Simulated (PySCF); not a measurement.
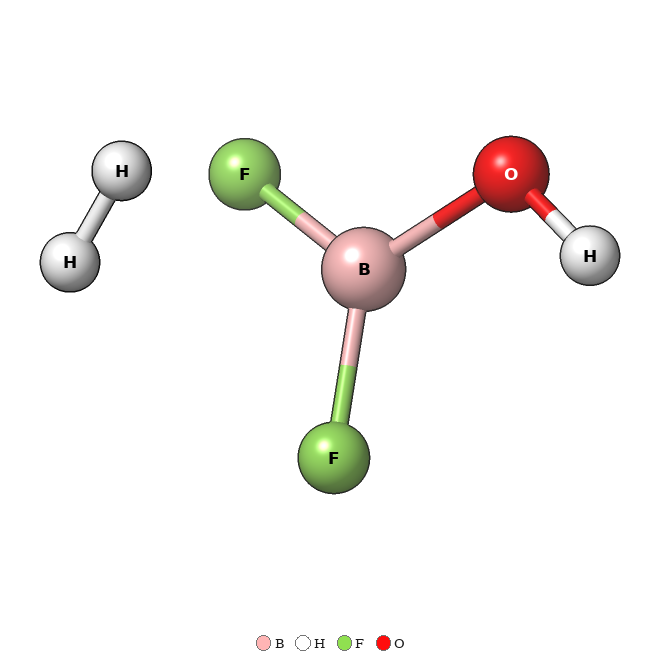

The geometry was computed by an optimisation with PBE0-D4/def2-TZVP. No frequency run is at hand to confirm it as a minimum.

Question: What is the molecular formula?

Answer: BF2H3O, 7 atoms: 1 boron, 2 fluorine, 3 hydrogen and 1 oxygen. Judged by distances it falls into 2 fragments: BF2HO, H2.

Question: How many sets of symmetry-equivalent atoms are there?

Answer: 7: 1 B, 1 H, 1 F, 1 F, 1 H, 1 O, 1 H.

Question: How many bonds of each kind are drawn?

Answer: 2 B–F, 1 H–H, 1 O–H, 1 B–O. Sticks follow a distance rule.

Timing: the PBE0-D4/def2-TZVP run behind this (7 atoms in its input) needed 3.1 min (wall time) on 4 threads of Arm Neoverse V1. The host was shared with other jobs.
